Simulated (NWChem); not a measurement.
**Energy and gradient calculation of SnH₃S₃F**

The run: energy and gradient calculation of SnH₃S₃F, SMILES [F][Sn]([SH])([SH])[SH]. Method and program: HF/def2-SVP, RHF, core potentials def2-SVP (NWChem 7.3.0).

The geometry comes from this level: PBE0-D4/def2-TZVP.

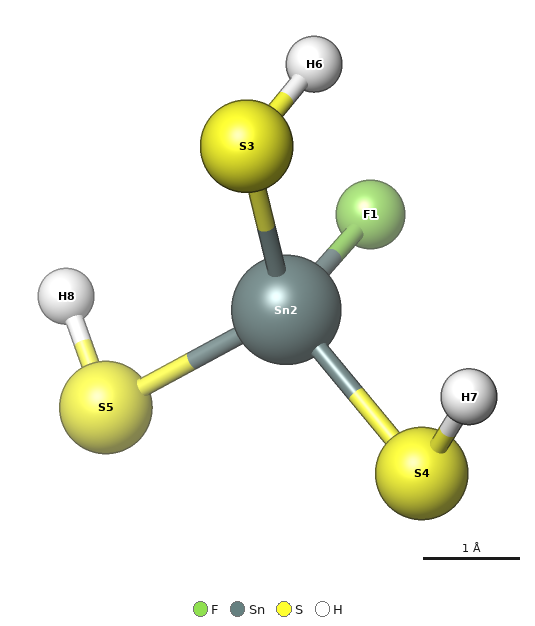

Fig. 1: The structure as given in the input (ball-and-stick view, seen at a tilt; atoms are numbered from 1 in the order of the input). Sticks mark near contacts. Bond lengths as drawn: F–Sn 1.92 Å, H–S 1.34 to 1.35 Å and S–Sn 2.37 to 2.38 Å.

**Input**
```python
from ase import Atoms
from ase.calculators.nwchem import NWChem

molecule = Atoms('FSnSSSHHH', positions=[
    [-1.274200, -0.173600, 1.423000],
    [-0.200200, -0.031600, -0.163800],
    [1.972700, 0.161000, 0.793000],
    [-0.856100, 1.865300, -1.430000],
    [-0.626300, -1.964200, -1.472400],
    [1.422500, 0.220900, 2.019800],
    [0.039900, 2.642900, -0.796800],
    [-0.386100, -2.777800, -0.428500],
])

calc = NWChem(
    label='work',
    theory='scf',
    memory='2200 mb',
    basis='def2-SVP',
    basispar='spherical bse',
    scf={'nopen': '0', 'rhf': None, 'thresh': '1e-08', 'maxiter': '80'},
    **{'ecp bse': {'Sn library': 'def2-SVP'}},
)
molecule.calc = calc

forces = molecule.get_forces()
e = molecule.get_potential_energy()
print(f"E = {e:.6f} eV")
print("forces (eV/A):")
for s, f in zip(molecule.symbols, forces):
    print(f"{s:2s} {f[0]:10.5f} {f[1]:10.5f} {f[2]:10.5f}")
print("dipole (e A):", molecule.get_dipole_moment().round(4))
```

**File work.nwi**
```
title "work"

permanent_dir work

scratch_dir work

start work

geometry units angstrom nocenter noautosym noautoz
  F  -1.2742000000000000e+00 -1.7360000000000000e-01 1.4230000000000000e+00
  Sn -2.0019999999999999e-01 -3.1600000000000003e-02 -1.6380000000000000e-01
  S  1.9726999999999999e+00 1.6100000000000000e-01 7.9300000000000004e-01
  S  -8.5609999999999997e-01 1.8653000000000000e+00 -1.4299999999999999e+00
  S  -6.2629999999999997e-01 -1.9641999999999999e+00 -1.4723999999999999e+00
  H  1.4225000000000001e+00 2.2090000000000001e-01 2.0198000000000000e+00
  H  3.9899999999999998e-02 2.6429000000000000e+00 -7.9679999999999995e-01
  H  -3.8610000000000000e-01 -2.7778000000000000e+00 -4.2849999999999999e-01
end

memory 2200 mb

basis spherical bse noprint
   * library def2-SVP
end

scf
  nopen 0
  rhf
  thresh 1e-08
  maxiter 80
end
ecp bse
  Sn library def2-SVP
end

task scf gradient
```

Run on 1 thread of AMD EPYC (Zen 3), 16 GiB of memory available, shared host.

Launched with:
```bash
export ASE_NWCHEM_COMMAND="nwchem PREFIX.nwi > PREFIX.nwo"
python run.py
```

**The program's output**
```
E = -41001.552220 eV
forces (eV/A):
F    -0.00226    0.00077    0.05235
Sn   -0.20764   -0.02782   -0.08130
S     0.03522    0.03152    0.36098
S     0.18116    0.36577    0.08408
S     0.04186   -0.37230    0.16851
H     0.22430   -0.00093   -0.13606
H    -0.20106    0.00190   -0.19211
H    -0.07153    0.00113   -0.25644
dipole (e A): [0.3382 0.0304 0.0481]
```

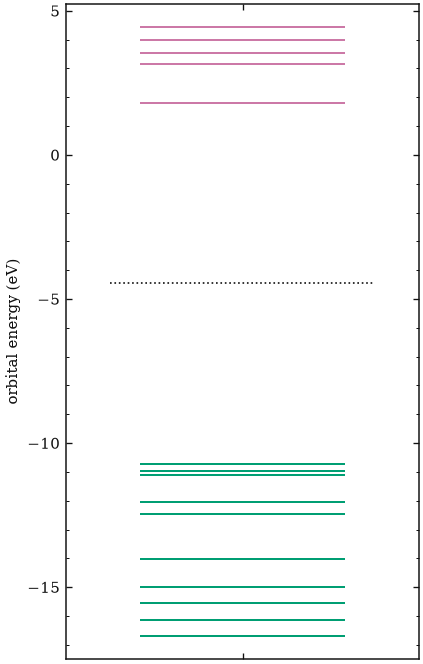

Fig. 2: Orbital energies near the frontier; the dotted line parts filled from empty levels, and levels within 0.02 eV of each other stand side by side. Highest filled −10.73 eV, lowest empty 1.82 eV, 12.55 eV apart.

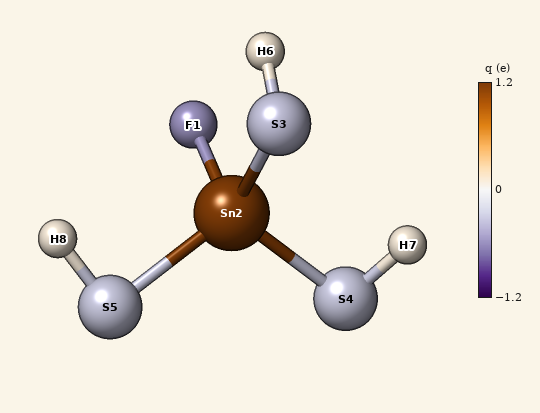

Fig. 3: Mulliken charges, as the colour of each atom (ball-and-stick view, seen at a tilt; atoms are numbered from 1 in the order of the input). By element: F −0.57, Sn +1.17, S −0.32 to −0.30 and H +0.10 to +0.11 e.

**Results in brief**

- outcome: converged
- total energy: −1506.779265 hartree
- basis functions: 109
- largest force: 0.417 eV/Å
- HOMO: −10.73 eV
- LUMO: 1.82 eV
- dipole moment: 1.65 D
- wall time: 47 s
- peak memory: 0.1 GiB
